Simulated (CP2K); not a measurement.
# CH4FSi (SMILES [CH2][SiH2]F) at AM1

What is the vertical doublet–quartet gap of CH4FSi at AM1? 

Program for the calculation: CP2K 2026.2.

2 further runs of the same task are left out: 1 that didn't finish, 1 set aside as unsound or not needed.

## Step 1: The structure to begin with

CH4FSi has 7 atoms, charge 0, and is taken as a doublet. SMILES: `[CH2][SiH2]F`. Geometry: relaxed at PBE0-D4/def2-TZVP. This is one conformer, not always the lowest.

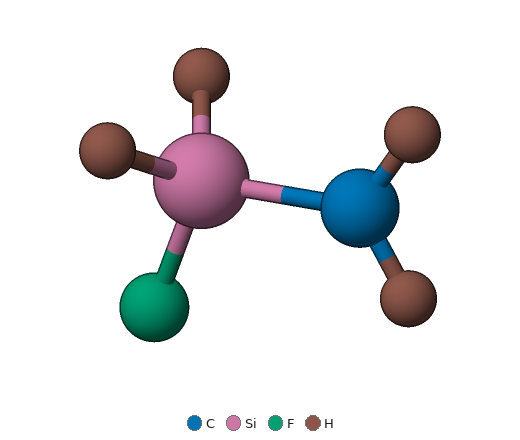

Viewed from a chosen angle; carbon blue, silicon pink, fluorine teal, hydrogen brown.

## Step 2: A single-point energy at AM1

File calc.inp:

```
&GLOBAL
   PROJECT_NAME calc
   RUN_TYPE ENERGY
   PRINT_LEVEL MEDIUM
&END
&FORCE_EVAL
   METHOD QS
   &DFT
      CHARGE 0
      MULTIPLICITY 2
      SPIN_POLARIZED T
      &QS
         METHOD AM1
         EPS_DEFAULT 1.0E-10
         &SE
            &COULOMB
               CUTOFF [angstrom] 50
               RC_RANGE [angstrom] 0
            &END
            &EXCHANGE
               CUTOFF [angstrom] 50
               RC_RANGE [angstrom] 0
            &END
         &END
      &END
      &POISSON
         PERIODIC NONE
         POISSON_SOLVER ANALYTIC
      &END
      &SCF
         SCF_GUESS ATOMIC
         EPS_SCF 1.0E-07
         MAX_SCF 80
         ADDED_MOS 2
         &DIAGONALIZATION
            ALGORITHM STANDARD
         &END
         &MIXING
            METHOD DIRECT_P_MIXING
            ALPHA 0.4
         &END
      &END
      &PRINT
         &MOMENTS
            PERIODIC F
            REFERENCE COM
            MAX_MOMENT 1
         &END
         &MO ON
            ENERGIES T
            OCCUPATION_NUMBERS T
            NDIGITS 6
            &EACH
               QS_SCF 0
            &END
            ADD_LAST NUMERIC
         &END
         &HIRSHFELD OFF
         &END
      &END
   &END
   &SUBSYS
      &CELL
         ABC [angstrom] 13.4 13.1 12.8
         PERIODIC NONE
      &END
      &COORD
         C     -0.871900     0.281100    -0.615800
         Si     0.588600    -0.157300     0.392500
         F      0.652600    -1.749500     0.550500
         H     -1.536000    -0.466000    -1.038500
         H     -1.136000     1.310700    -0.837900
         H      0.509900     0.430600     1.755300
         H      1.854000     0.282500    -0.251700
      &END
      &TOPOLOGY
         &CENTER_COORDINATES
         &END
      &END
   &END
&END
```

Launch:

```console
OMP_NUM_THREADS=1 cp2k.psmp -i calc.inp -o calc.out
```

Standard output:

```text
CP2K| version string:                                       CP2K version 2026.2
[...]
 GLOBAL| Method name                                                        CP2K
[...]
 GLOBAL| Run type                                                         ENERGY
[...]
                             - Atoms:                                          7
[...]
                             - Spherical basis functions:                     16
[...]
 Number of electrons:                                                         10
[...]
     1 P_Mix/Diag. 0.40E+00    0.0     0.39326090       -23.9417062460 -2.39E+01
[...]
    23 DIIS/Diag.  0.71E-07    0.0     0.00000008       -27.6561615082 -1.95E-13
  *** SCF run converged in    23 steps ***
  Core-core repulsion energy [eV]:                            834.48750238222920
  Core Hamiltonian energy [eV]:                             -1227.97431965167175
  Two-electron integral energy [eV]:                         -718.15121905811134
  Electronic energy [eV]:                                   -1587.04992918072753
  Total energy [eV]:                                         -752.56242679849822
  Atomic reference energy [eV]:                               749.66112645691862
  Heat of formation [kcal/mol]:                               -66.90558060261731
[...]
 SE_DIPOLE| Moment [Debye]          0.23105229      -1.46953089       0.26639659
 SE_DIPOLE| Derivative [a.u.]       0.00000000       0.00000000       0.00000000
 ENERGY| Total FORCE_EVAL ( QS ) energy [hartree]            -27.656161508198203
[...]
```

It took 0.3 s on 1 thread of Arm Neoverse V1, shared host.

## Step 3: The quartet, same level

File job.inp:

```
&GLOBAL
  PROJECT job
  RUN_TYPE ENERGY
  PRINT_LEVEL MEDIUM
&END GLOBAL

&FORCE_EVAL
  METHOD Quickstep
  &DFT
    CHARGE 0
    MULTIPLICITY 4
    SPIN_POLARIZED T
    &QS
      METHOD AM1
      EPS_DEFAULT 1.0E-10
      &SE
        &COULOMB
          CUTOFF [angstrom] 50
          RC_RANGE [angstrom] 0
        &END COULOMB
        &EXCHANGE
          CUTOFF [angstrom] 50
          RC_RANGE [angstrom] 0
        &END EXCHANGE
      &END SE
    &END QS
    # cluster boundary conditions
    &POISSON
      PERIODIC NONE
      POISSON_SOLVER ANALYTIC
    &END POISSON
    # self-consistent field
    &SCF
      SCF_GUESS ATOMIC
      EPS_SCF 1.0E-07
      MAX_SCF 80
      ADDED_MOS 2
      &DIAGONALIZATION
        ALGORITHM STANDARD
      &END DIAGONALIZATION
      &MIXING
        METHOD DIRECT_P_MIXING
        ALPHA 0.4
      &END MIXING
    &END SCF
    # extra output
    &PRINT
      &MOMENTS
        PERIODIC F
        REFERENCE COM
        MAX_MOMENT 1
      &END MOMENTS
      &MO ON
        ENERGIES T
        OCCUPATION_NUMBERS T
        NDIGITS 6
        &EACH
          QS_SCF 0
        &END EACH
        ADD_LAST NUMERIC
      &END MO
      &HIRSHFELD OFF
      &END HIRSHFELD
    &END PRINT
  &END DFT
  &SUBSYS
    &CELL
      ABC [angstrom] 13.4 13.1 12.8
      PERIODIC NONE
    &END CELL
    &COORD
      C     -0.871900     0.281100    -0.615800
      Si     0.588600    -0.157300     0.392500
      F      0.652600    -1.749500     0.550500
      H     -1.536000    -0.466000    -1.038500
      H     -1.136000     1.310700    -0.837900
      H      0.509900     0.430600     1.755300
      H      1.854000     0.282500    -0.251700
    &END COORD
    &TOPOLOGY
      &CENTER_COORDINATES
      &END CENTER_COORDINATES
    &END TOPOLOGY
  &END SUBSYS
&END FORCE_EVAL
```

Launch:

```console
OMP_NUM_THREADS=1 cp2k.psmp job.inp > job.out
```

Standard output:

```text
CP2K| version string:                                       CP2K version 2026.2
[...]
 GLOBAL| Method name                                                        CP2K
[...]
 GLOBAL| Run type                                                         ENERGY
[...]
                             - Atoms:                                          7
[...]
                             - Spherical basis functions:                     16
[...]
 Number of electrons:                                                         11
[...]
     1 P_Mix/Diag. 0.40E+00    0.0     0.39654597       -23.9417062460 -2.39E+01
[...]
    24 DIIS/Diag.  0.10E-06    0.0     0.00000010       -27.4775729368 -1.39E-12
  *** SCF run converged in    24 steps ***
  Core-core repulsion energy [eV]:                            834.48750238222920
  Core Hamiltonian energy [eV]:                             -1219.00169782310741
  Two-electron integral energy [eV]:                         -726.37717838034007
  Electronic energy [eV]:                                   -1582.19028701327738
  Total energy [eV]:                                         -747.70278463104830
  Atomic reference energy [eV]:                               749.66112645691862
  Heat of formation [kcal/mol]:                                45.16043892474269
[...]
 SE_DIPOLE| Moment [Debye]          1.42395667      -1.37658246       1.05355081
 SE_DIPOLE| Derivative [a.u.]       0.00000000       0.00000000       0.00000000
 ENERGY| Total FORCE_EVAL ( QS ) energy [hartree]            -27.477572936846329
[...]
```

Wall time 0.32 s (1 thread of Arm Neoverse V1, shared host).

## Step 4: Outcome

At AM1:

| quantity | value |
| --- | --- |
| doublet: total energy | -27.65616 Eh |
| doublet: dipole moment | 1.51 D |
| doublet: HOMO energy (highest over α and β) | -10.17 eV |
| doublet: LUMO energy (lowest over α and β) | 0.25 eV |
| doublet: heat of formation | -66.9 kcal/mol |
| quartet: total energy | -27.47757 Eh |
| quartet: dipole moment | 2.24 D |
| quartet: HOMO energy (highest over α and β) | -7.10 eV |
| quartet: LUMO energy (lowest over α and β) | -3.49 eV |
| quartet: heat of formation | 45.2 kcal/mol |
| vertical energy of the quartet above the doublet | 4.860 eV |

What this shows: At this shape the quartet lies 4.86 eV (112 kcal/mol) above the doublet.
